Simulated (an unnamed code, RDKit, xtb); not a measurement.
# Isomers of C4H6B2O, a sample narrowed down, part 2 of 2

Which of a sample of isomers of C4H6B2O is the most stable in the gas at 298.15 K, and what are its properties? The sample is small against all isomers, and the most stable one of this formula need not be in it.

xtb, the unnamed code and PySCF; isolated molecules. Earlier steps stand in the parts before.

**7. Are they minima? Harmonic frequencies**

The lowest few in one piece go on as finalists. In this search the thermal terms come from GFN2-xTB at its own nearest minimum. The first, c108a:

Input file start.xyz:

```xyz
13
c108a
C     -0.711099    -1.291062     0.277005
C     -1.679622    -1.711663     1.140443
C     -1.153642    -2.363159     2.370635
C      0.194333    -2.403245     2.376959
B     -1.032637    -0.596987    -1.048468
B      0.633237    -1.707371     1.010229
O      1.874071    -1.496528     0.538440
H     -0.162879    -0.230500    -1.806669
H     -2.192096    -0.405456    -1.354705
H     -2.756713    -1.594001     0.969833
H     -1.814858    -2.750111     3.152529
H      0.773979    -2.841837     3.193496
H      2.567124    -1.818638     1.124291
```

On the command line:

```sh
xtb start.xyz --gfn 2 --ohess tight
```

Output (excerpt; [...] marks lines left out):

```text
* xtb version 6.7.1
[...]
          :  # basis functions                  34          :
[...]
          :  # electrons                        34          :
[...]
          :  Hamiltonian                  GFN2-xTB          :
[...]
          :  net charge                          0          :
          :  unpaired electrons                  0          :
[...]
   *** convergence criteria satisfied after 13 iterations ***
[...]
   *** GEOMETRY OPTIMIZATION CONVERGED AFTER 10 ITERATIONS ***
[...]
   *** convergence criteria satisfied after 3 iterations ***
[...]
         ::                     SUMMARY                     ::
         :::::::::::::::::::::::::::::::::::::::::::::::::::::
         :: total energy             -18.110833769151 Eh    ::
         :: gradient norm              0.000049907407 Eh/a0 ::
         :: HOMO-LUMO gap              2.125553872280 eV    ::
         ::.................................................::
         :: SCC energy               -18.369066846930 Eh    ::
         :: -> isotropic ES            0.061047622633 Eh    ::
         :: -> anisotropic ES          0.009297591142 Eh    ::
         :: -> anisotropic XC          0.006089167820 Eh    ::
         :: -> dispersion             -0.008262138489 Eh    ::
         :: repulsion energy           0.258233077779 Eh    ::
         :: add. restraining           0.000000000000 Eh    ::
         :: total charge               0.000000000000 e     ::
         :::::::::::::::::::::::::::::::::::::::::::::::::::::
[...]
        17        2.0000           -0.3757015             -10.2234 (HOMO)
        18                         -0.2975888              -8.0978 (LUMO)
[...]
molecular dipole:
                 x           y           z       tot (Debye)
 q only:        0.575      -0.279       0.510
   full:        0.596      -0.472       0.881       2.957
molecular quadrupole (traceless):
[...]
          | TOTAL ENERGY              -18.110833769136 Eh   |
          | TOTAL ENTHALPY            -18.010912844286 Eh   |
          | TOTAL FREE ENERGY         -18.051034266066 Eh   |
          | GRADIENT NORM               0.000049949735 Eh/α |
[...]
```

**8. Thermal terms of the finalists**

As xtb prints them, at 298.15 K, with its own treatment of low modes:

| label | SMILES | spin | lowest mode (cm⁻¹) | zero-point (kcal/mol) | G − E (kcal/mol) |
| --- | --- | --- | --- | --- | --- |
| c108a | BC1=CC=CB1O | singlet | 22 | 57.4 | 37.5 |
| c632a | BC1=CB(O)C=C1 | singlet | 75 | 57.5 | 37.9 |
| c632at | [BH2][C]1[CH][CH][B]([OH])[CH]1 ‡ | triplet | 153i | 55.9 | 36.6 |

‡ marks the bonded skeleton alone, with all bonds drawn single: no Lewis structure was assigned that passes a check against the bond lengths.

c632at keeps an imaginary mode, so the thermal terms were not taken at a true minimum.

**9. The final energy**

Single points at CCSD(T)/def2-SVP on the refined geometries decide the order.

c108a, CCSD(T)/def2-SVP:

Input file input.yaml:

```yaml
basis:
  gaussian: {orbitals: def2-SVP}
crystal:
  periodic: [false, false, false]
  atoms:
    - symbol: C
      position_ang: [-0.711099, -1.291062, 0.277005]
    - symbol: C
      position_ang: [-1.679622, -1.711663, 1.140443]
    - symbol: C
      position_ang: [-1.153642, -2.363159, 2.370635]
    - symbol: C
      position_ang: [0.194333, -2.403245, 2.376959]
    - symbol: B
      position_ang: [-1.032637, -0.596987, -1.048468]
    - symbol: B
      position_ang: [0.633237, -1.707371, 1.010229]
    - symbol: O
      position_ang: [1.874071, -1.496528, 0.538440]
    - symbol: H
      position_ang: [-0.162879, -0.230500, -1.806669]
    - symbol: H
      position_ang: [-2.192096, -0.405456, -1.354705]
    - symbol: H
      position_ang: [-2.756713, -1.594001, 0.969833]
    - symbol: H
      position_ang: [-1.814858, -2.750111, 3.152529]
    - symbol: H
      position_ang: [0.773979, -2.841837, 3.193496]
    - symbol: H
      position_ang: [2.567124, -1.818638, 1.124291]
correlation: {method: ccsd_t, frozen_orbitals: {B: 1, C: 1, H: 0, O: 1}}
```

On the command line:

```sh
dft run input.yaml --threads 2 --pin off --max-ram 5220MiB --events-out events.jsonl --progress --plain --runs-dir runs
```

Output (excerpt; [...] marks lines left out):

```text
Warning: RAYON_NUM_THREADS=2 ignored (pool sized by the plan → 2); use --threads N
Functional definition: HF
  name "HF"
[...]
1309 factors; integrals over basis functions are off by at most 1.4e-3 eV
[...]
mean field -7591.87541595 eV, -278.9962755780 hartree, gradient 7.7e-6 eV, S^2 0.000000; 0 other end points of the search recorded, 0 dependent functions left out; unrestricted orbitals would lower it
7 core orbitals not correlated: weight in the atoms' cores, before any rotation towards them, 1.000 or more for the frozen orbitals, at most 0.000 for the correlated occupied ones
reference -7591.87541595 eV, -278.9962755780 hartree; 17, 17 occupied and 104, 104 virtual orbitals, 1309 factors
second order -23.23952733 eV of doubles, -0.00000000 eV of singles
cycle   1  -23.87985241 eV  change   -6.4e-1 eV  update   1.2e-1
[...]
cycle  11  -24.70888353 eV  change   -3.4e-6 eV  update   2.3e-5
perturbative correction -0.95164375 eV, -0.0349722627 hartree
Total energy: -7617.53594322 eV, -279.9392825622 hartree
```

Run time: 9.9 s. Hardware: 2 threads of Intel Xeon 6975P-C (Granite Rapids), shared host; peak memory 0.91 GiB.

**10. c108a at MP2/def2-TZVPP**

Input file input.yaml:

```yaml
crystal:
  periodic: [false, false, false]
  atoms:
    - {symbol: C, position_ang: [-0.711099, -1.291062, 0.277005]}
    - {symbol: C, position_ang: [-1.679622, -1.711663, 1.140443]}
    - {symbol: C, position_ang: [-1.153642, -2.363159, 2.370635]}
    - {symbol: C, position_ang: [0.194333, -2.403245, 2.376959]}
    - {symbol: B, position_ang: [-1.032637, -0.596987, -1.048468]}
    - {symbol: B, position_ang: [0.633237, -1.707371, 1.010229]}
    - {symbol: O, position_ang: [1.874071, -1.496528, 0.538440]}
    - {symbol: H, position_ang: [-0.162879, -0.230500, -1.806669]}
    - {symbol: H, position_ang: [-2.192096, -0.405456, -1.354705]}
    - {symbol: H, position_ang: [-2.756713, -1.594001, 0.969833]}
    - {symbol: H, position_ang: [-1.814858, -2.750111, 3.152529]}
    - {symbol: H, position_ang: [0.773979, -2.841837, 3.193496]}
    - {symbol: H, position_ang: [2.567124, -1.818638, 1.124291]}
basis:
  gaussian:
    orbitals: def2-TZVPP
correlation:
  method: mp2
  frozen_orbitals: {B: 1, C: 1, H: 0, O: 1}
```

On the command line:

```sh
dft run input.yaml --threads 2 --pin off --max-ram 5220MiB --events-out events.jsonl --progress --plain --runs-dir runs
```

Output:

```text
Warning: RAYON_NUM_THREADS=2 ignored (pool sized by the plan → 2); use --threads N
[... 2 set-up lines as earlier in the session ...]
  exchange = exact_x
  correlation = 0
1829 factors; integrals over basis functions are off by at most 1.2e-3 eV
mean field evaluation 1: about -7594.7508 eV, gradient 4.6e1 eV
mean field evaluation 2: about -7595.0561 eV, gradient 4.6e1 eV
mean field evaluation 4: about -7600.3209 eV, gradient 5.3e0 eV
mean field evaluation 8: about -7600.4121 eV, gradient 2.9e-1 eV
mean field -7600.41272748 eV, -279.3100159903 hartree, gradient 7.7e-6 eV, S^2 0.000000; 0 other end points of the search recorded, 0 dependent functions left out; unrestricted orbitals would lower it
mean field evaluation 16: about -7600.4130 eV, gradient 2.9e0 eV
7 core orbitals not correlated: weight in the atoms' cores, before any rotation towards them, 1.000 or more for the frozen orbitals, at most 0.000 for the correlated occupied ones
reference -7600.41272748 eV, -279.3100159903 hartree; 17, 17 occupied and 277, 277 virtual orbitals, 1829 factors
second order -28.48030562 eV of doubles, -0.00000000 eV of singles
Total energy: -7628.89303311 eV, -280.3566479172 hartree
```

Run time: 7.5 s. Hardware: 2 threads of Intel Xeon 6975P-C (Granite Rapids), shared host; peak memory 0.92 GiB.

**11. c632a at CCSD(T)/def2-SVP**

Input file input.yaml:

```yaml
crystal:
  periodic: [false, false, false]
  atoms:
    - {symbol: C, position_ang: [-0.359664, -1.382714, 0.125039]}
    - {symbol: C, position_ang: [0.249233, -2.377852, 0.825110]}
    - {symbol: C, position_ang: [-1.368425, -1.121746, 2.282535]}
    - {symbol: C, position_ang: [-1.326118, -0.644860, 1.024851]}
    - {symbol: B, position_ang: [-0.073017, -1.086465, -1.361999]}
    - {symbol: B, position_ang: [-0.346293, -2.312464, 2.312910]}
    - {symbol: O, position_ang: [-0.054890, -3.089739, 3.371556]}
    - {symbol: H, position_ang: [0.730367, -1.771367, -1.953073]}
    - {symbol: H, position_ang: [-0.631807, -0.186467, -1.948005]}
    - {symbol: H, position_ang: [0.989596, -3.039231, 0.365042]}
    - {symbol: H, position_ang: [0.602386, -3.767067, 3.180128]}
    - {symbol: H, position_ang: [-2.006870, -0.713956, 3.067899]}
    - {symbol: H, position_ang: [-1.914322, 0.194598, 0.638387]}
basis:
  gaussian: {orbitals: def2-SVP}
total_charge: 0
correlation: {method: ccsd_t, frozen_orbitals: {B: 1, C: 1, H: 0, O: 1}}
```

On the command line:

```sh
dft run input.yaml --threads 2 --pin off --max-ram 5220MiB --events-out events.jsonl --progress --plain --runs-dir runs
```

Output (excerpt; [...] marks lines left out):

```text
Warning: RAYON_NUM_THREADS=2 ignored (pool sized by the plan → 2); use --threads N
[... 2 set-up lines as earlier in the session ...]
[...]
1311 factors; integrals over basis functions are off by at most 1.2e-3 eV
[...]
mean field -7591.74386855 eV, -278.9914413005 hartree, gradient 1.8e-6 eV, S^2 0.000000; 0 other end points of the search recorded, 0 dependent functions left out; unrestricted orbitals would lower it
7 core orbitals not correlated: weight in the atoms' cores, before any rotation towards them, 1.000 or more for the frozen orbitals, at most 0.000 for the correlated occupied ones
reference -7591.74386855 eV, -278.9914413005 hartree; 17, 17 occupied and 104, 104 virtual orbitals, 1311 factors
second order -23.23189707 eV of doubles, -0.00000000 eV of singles
cycle   1  -23.89258154 eV  change   -6.6e-1 eV  update   1.2e-1
[...]
cycle  11  -24.72756768 eV  change    1.7e-5 eV  update   2.7e-5
perturbative correction -0.94797549 eV, -0.0348374566 hartree
Total energy: -7617.41941172 eV, -279.9350001082 hartree
```

It took 9 s on 2 threads of Intel Xeon 6975P-C (Granite Rapids), shared host; peak memory 0.9 GiB.

For c108a, c632a the log finds that unrestricted Hartree-Fock orbitals lie lower, a sign to watch the closed-shell reference there.

**12. Free energies and the winner**

Energies in kcal/mol from c108a; G adds the thermal terms to the CCSD(T)/def2-SVP energy. The columns left of the relaxed level are at the tight-binding geometries.

| label | SMILES | spin | r2SCAN-D4/def2-SVP | PBE0-D3(BJ)/def2-SVP | HF/def2-SVP | MP2/def2-SVP | CCSD(T)/def2-SVP | G | share at equilibrium | T1 |
| --- | --- | --- | --- | --- | --- | --- | --- | --- | --- | --- |
| c108a | BC1=CC=CB1O | singlet | 0.0 | 0.0 | 0.0 | 0.0 | 0.0 | 0.0 | 99.4 % | 0.014 |
| c632a | BC1=CB(O)C=C1 | singlet | 3.7 | 3.6 | 3.0 | 3.2 | 2.7 | 3.0 | 0.6 % | 0.014 |
| c632at | [BH2][C]1[CH][CH][B]([OH])[CH]1 ‡ | triplet | 37.2 | 27.8 | 15.4 | 41.9 | 34.6 | 33.7 | < 0.1 % | 0.027 |

‡ marks the bonded skeleton alone, with all bonds drawn single: no Lewis structure was assigned that passes a check against the bond lengths.

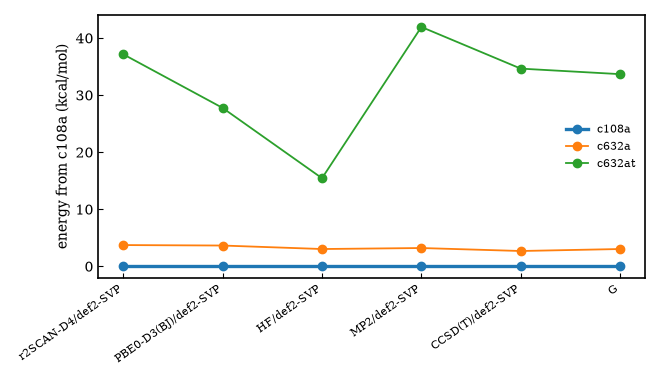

The finalists at each level, measured from c108a.

Lowest found: c108a, `BC1=CC=CB1O`, a singlet. Bond lengths: C1–C2 1.364 Å, C2–C3 1.488 Å, C3–C4 1.349 Å, C1–B5 1.530 Å, C1–B6 1.587 Å, C4–B6 1.595 Å, B6–O7 1.344 Å, B5–H8 1.211 Å, B5–H9 1.214 Å, C2–H10 1.097 Å, C3–H11 1.095 Å, C4–H12 1.093 Å, O7–H13 0.963 Å. Some angles: C1–C2–C3 114.0°, C2–C1–B5 122.6°, C2–C1–B6 103.2°, B5–C1–B6 134.2°, C2–C3–C4 111.7°, C3–C4–B6 105.0°, C1–B6–C4 106.1°, C1–B6–O7 125.4°, C4–B6–O7 128.5°, C1–C2–H10 124.5°.

```xyz
13

C    -0.7111   -1.2911    0.2770
C    -1.6796   -1.7117    1.1404
C    -1.1536   -2.3632    2.3706
C     0.1943   -2.4032    2.3770
B    -1.0326   -0.5970   -1.0485
B     0.6332   -1.7074    1.0102
O     1.8741   -1.4965    0.5384
H    -0.1629   -0.2305   -1.8067
H    -2.1921   -0.4055   -1.3547
H    -2.7567   -1.5940    0.9698
H    -1.8149   -2.7501    3.1525
H     0.7740   -2.8418    3.1935
H     2.5671   -1.8186    1.1243
```

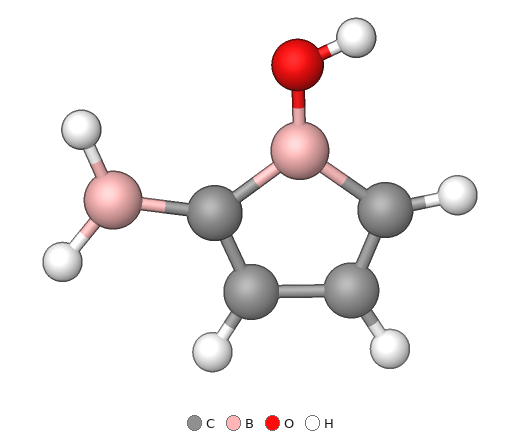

The lowest structure found, seen from a chosen angle (carbon grey, boron pink, oxygen red, hydrogen white).

**13. What came out**

What follows sums up all 2 parts.

| quantity | value |
| --- | --- |
| lowest structure found | BC1=CC=CB1O, singlet |
| next finalist | BC1=CB(O)C=C1, singlet, 3.0 kcal/mol higher in G |
| share at equilibrium, among the finalists | 99.4 % |
| funnel | 10 starts, 10 minima at GFN2-xTB, 12 screening runs, 3 relaxed, 3 ranked |

What this shows: The search ends on `BC1=CC=CB1O`. The margin, 3.0 kcal/mol, is modest. r2SCAN-D4/def2-SVP, PBE0-D3(BJ)/def2-SVP, HF/def2-SVP and MP2/def2-SVP already put its bonding pattern lowest among the structures in one piece. The search is not exhaustive (a finite list of starts, one conformer a finalist), so a lower isomer can't be ruled out. Patterns outside the rules of the enumeration were met only by chance. The lowest isomer need not be the one that is made and kept in a bottle, which depends on barriers.
